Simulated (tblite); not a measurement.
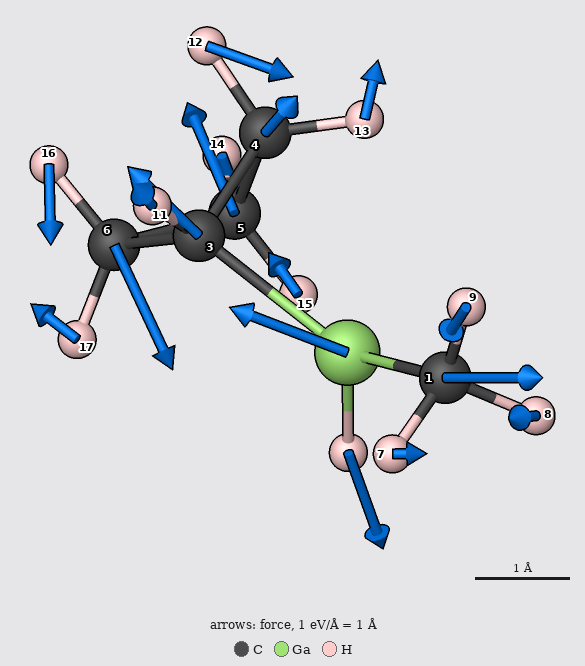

Starting geometry of C$_{5}$H$_{11}$Ga with the computed forces as blue arrows. Style: ball-and-stick. Shown from a free direction.

All numbers below come from GFN2-xTB geometry optimisation, gas phase in tblite 0.8.0. 

Q: Is this structure relaxed? If not, where do the atoms go?

A: It isn't relaxed: the largest force vector, on a C atom, is 1.63 eV/Å. The final displacements have little in common with the starting forces (cosine between the two patterns 0.18). An H atom moves most after the best rigid fit: 1.42 Å. Largest moves by element: H 1.42 Å, Ga 0.72 Å, C 0.27 Å. Some distances before and after: C–Ga 2.902 → 3.283 Å, Ga–H 1.488 → 1.608 Å, C–Ga 1.939 → 2.039 Å, C–Ga 2.022 → 2.063 Å. Among the angles between lasting bonds that change: Ga–C–H 127.3° → 110.5°, Ga–C–C 97.4° → 109.7°, Ga–C–C 119.6° → 107.3°. Among other motions, torsion angles change about C–C by about 20°. After 121 geometry steps the energy has fallen by 94.6 kJ/mol.

The GFN2-xTB geometry optimisation behind this (17 atoms in its input) took 1.7 s (wall time) on one thread of Intel Xeon at 2.7 GHz, with a peak memory of 0.18 GiB. The host was shared with other jobs, which can slow a run.
